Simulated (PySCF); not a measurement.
The calculation's input:

```
{"job": {"kind": "nmr", "xc": "PBE0", "basis": "pcSseg-1"}, "charge": 0, "multiplicity": 1}
C     -1.352270     1.467122    -0.648885
N     -1.045155     0.101336    -0.302577
C     -1.577051    -0.323836     0.968005
Si     0.157304    -0.798365    -1.146050
O      1.731462    -0.467377    -0.698458
Si     2.681846    -0.390016     0.654946
H     -2.445380     1.634944    -0.668205
H     -0.919869     2.195263     0.065678
H     -0.962558     1.710853    -1.648701
H     -1.159991     0.250117     1.819873
H     -1.358103    -1.387888     1.143808
H     -2.675810    -0.201813     0.998982
H      0.075275    -0.451346    -2.588866
H     -0.104677    -2.239460    -0.864319
H      4.100114    -0.634840     0.267624
H      2.260875    -1.421145     1.655845
H      2.574002     0.958183     1.291069
```

Launched as:

```sh
OMP_NUM_THREADS=1 python probes_run.py task.json out
```

Geometry: PBE0-D3(BJ)/def2-SVP.

The calculation used PBE0/pcSseg-1, SCF density, gas phase, non-relativistic (PySCF).

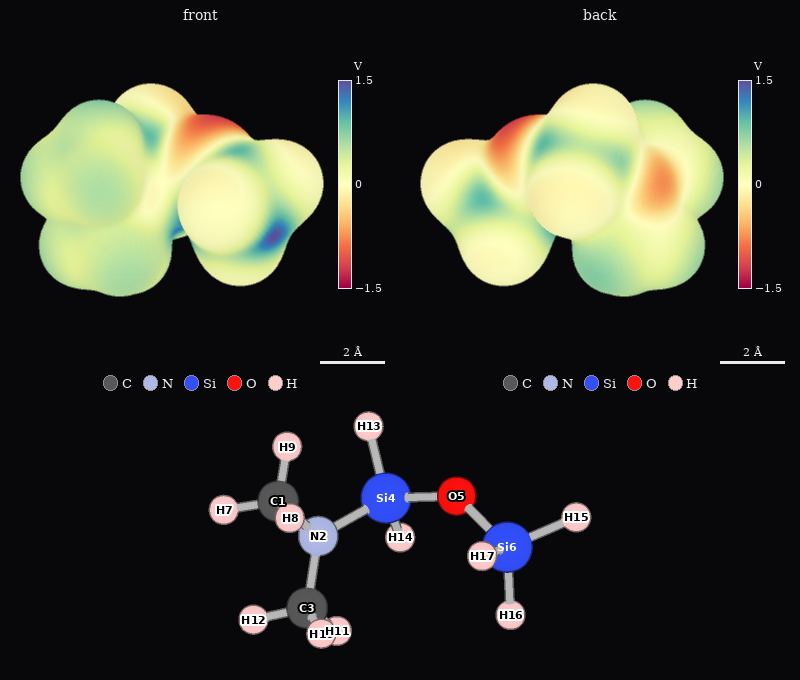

C₂H₁₁NOSi₂ (SMILES CN(C)[SiH2]O[SiH3]). The electrostatic potential painted on the density surface at 0.002 e/bohr³, seen from the front and from behind; red is negative and blue positive. The bare structure is drawn below in the same view.

Where is the surface potential most negative and most positive?

Answer. The most negative region (about −1.1 V, or −25 kcal/mol for a unit charge) lies over O5, the most positive (about +1.3 V, or +30 kcal/mol for a unit charge) over Si6. O5 is a likely acceptor of a hydrogen bond.

What dipole moment does the calculation give?

Answer. Its dipole moment is 1.51 D.

Timing: the PBE0/pcSseg-1 NMR shielding run behind this (17 atoms in its input) took 89 s of wall time on one thread of Intel Xeon at 2.5 GHz, with a peak memory of 0.99 GiB. The host was shared with other jobs, which can slow a run.
